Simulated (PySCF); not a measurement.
**C₉H₂₅N₃Si (SiH(NMeEt)3): density, localisation and related maps**

```xyz
38

Si    0.0041   -0.0360    0.2495
H    -0.0735   -0.1905    1.7393
N     1.6707   -0.0968   -0.2247
C     2.1565   -0.8428   -1.3542
C     2.6462    0.6881    0.4998
C     3.6361   -0.1345    1.3138
H     2.6075   -0.1856   -2.1256
H     2.9223   -1.5914   -1.0772
H     1.3237   -1.3871   -1.8228
H     3.1998    1.3449   -0.2029
H     2.1060    1.3733    1.1769
H     4.3467    0.5180    1.8447
H     3.1063   -0.7477    2.0591
H     4.2238   -0.8121    0.6758
N    -0.6891    1.4894   -0.1966
C    -0.0908    2.4105   -1.1250
C    -1.9714    1.8697    0.3542
C    -1.9139    3.0233    1.3468
H    -0.7488    2.6048   -1.9961
H     0.1442    3.3916   -0.6703
H     0.8524    1.9923   -1.5048
H    -2.6729    2.1231   -0.4673
H    -2.4099    0.9867    0.8516
H    -2.9184    3.2650    1.7276
H    -1.2726    2.7647    2.2036
H    -1.5074    3.9361    0.8849
N    -0.8911   -1.3346   -0.4682
C    -1.7328   -1.1826   -1.6248
C    -0.7713   -2.6721    0.0698
C    -2.0208   -3.1756    0.7807
H    -1.3786   -1.7923   -2.4807
H    -2.7831   -1.4712   -1.4319
H    -1.7385   -0.1299   -1.9426
H    -0.4941   -3.3786   -0.7391
H     0.0761   -2.6885    0.7772
H    -1.8730   -4.1982    1.1619
H    -2.2689   -2.5217    1.6311
H    -2.8911   -3.1965    0.1072
```

Geometry: PBE0-D3(BJ)/def2-SVP.

Computed with PBE0/pcSseg-1, SCF density, gas phase, non-relativistic in PySCF.

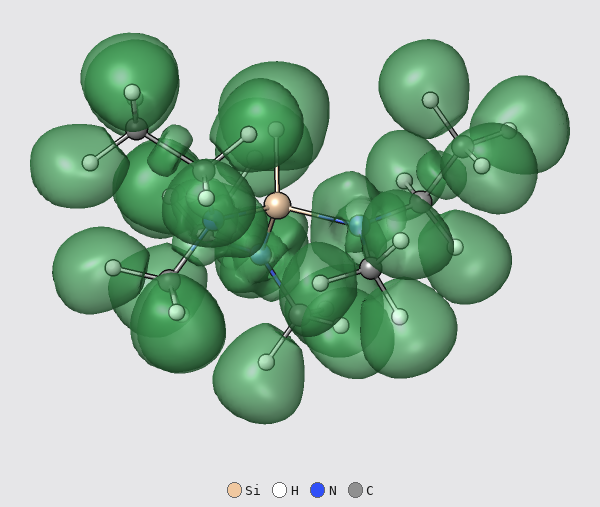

Figure 1. Isosurface of the electron localisation function at 0.75 (green), seen from one side. Only the valence region is drawn (cores and ρ < 0.01 e/Å³ removed).

### What do the ELF domains correspond to?

The surface consists of three regions between bonded C–C atoms (shared pairs), 25 regions around hydrogen nuclei and three regions on N in which the atom's valence shell and bonds are merged. Along the contacts the grid gives the following. C–N (1.44 Å): the ELF peaks at about 0.90 between the atoms, as expected for a shared electron pair. C–C (1.52 Å): the ELF peaks at about 0.95 between the atoms, as expected for a shared electron pair.

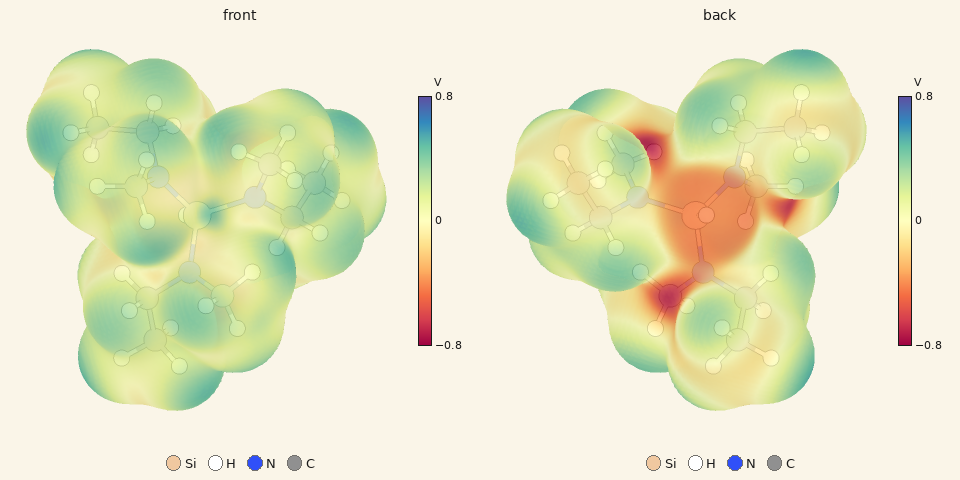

Figure 2. The electrostatic potential painted on the density surface at 0.002 e/bohr³, seen from the front and from behind; the colour scale runs from red (negative) to blue (positive).

### Where is the surface potential most negative and most positive?

The most negative region (about −0.7 V) lies over the C and N atoms, the most positive (about +0.5 V) over the H and Si atoms.

### What dipole moment does the calculation give?

Its dipole moment is 0.69 D.

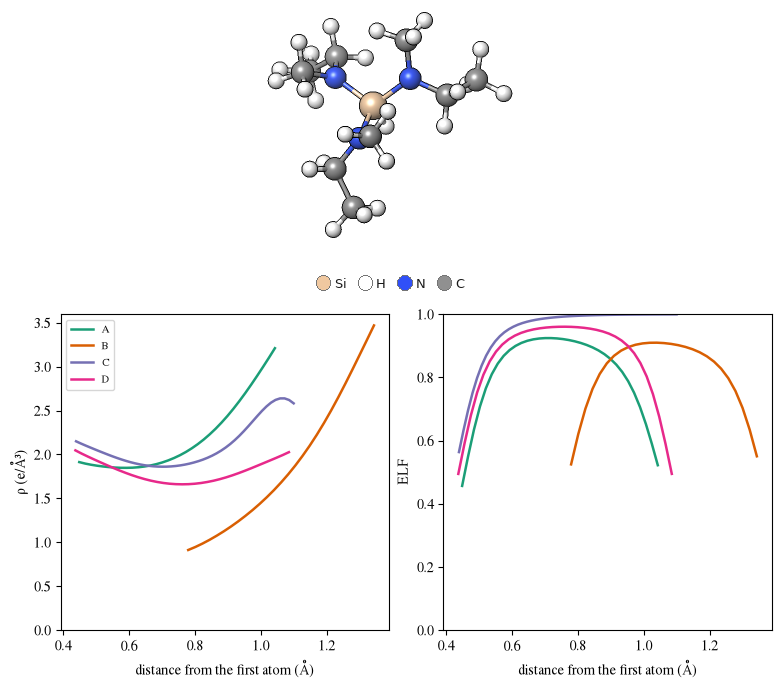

Figure 3. Electron density and electron localisation function along straight lines between neighbouring atoms. The curves leave out the atomic cores. The structure is drawn too.

### Which curve belongs to which contact (C–C, C–H, C–N and Si–N)? The first atom named is at distance zero.

Curve A: C–N (1.44 Å): ρ is about 1.9 e/Å³ halfway; the ELF peaks at about 0.90 between the atoms (a shared electron pair). Curve B: Si–N (1.73 Å): ρ is about 1.1 e/Å³ halfway; the ELF peaks at about 0.90 between the atoms, as expected for a shared but strongly polarised pair. Curve C: C–H (1.10 Å): ρ at the midpoint is about 2 e/Å³; the ELF climbs to about 1 towards the hydrogen, as it does in any bond to H; a covalent bond by its length. Curve D: C–C (1.52 Å): ρ at the midpoint is about 1.7 e/Å³; the ELF peaks at about 0.95 between the atoms (localised, covalent bonding).

Cost: the PBE0/pcSseg-1 NMR shielding run behind this (38 atoms in its input) took 91 s of wall time on 2 threads of AMD EPYC 9R45, with a peak memory of 2.8 GiB. The host was shared with other jobs.
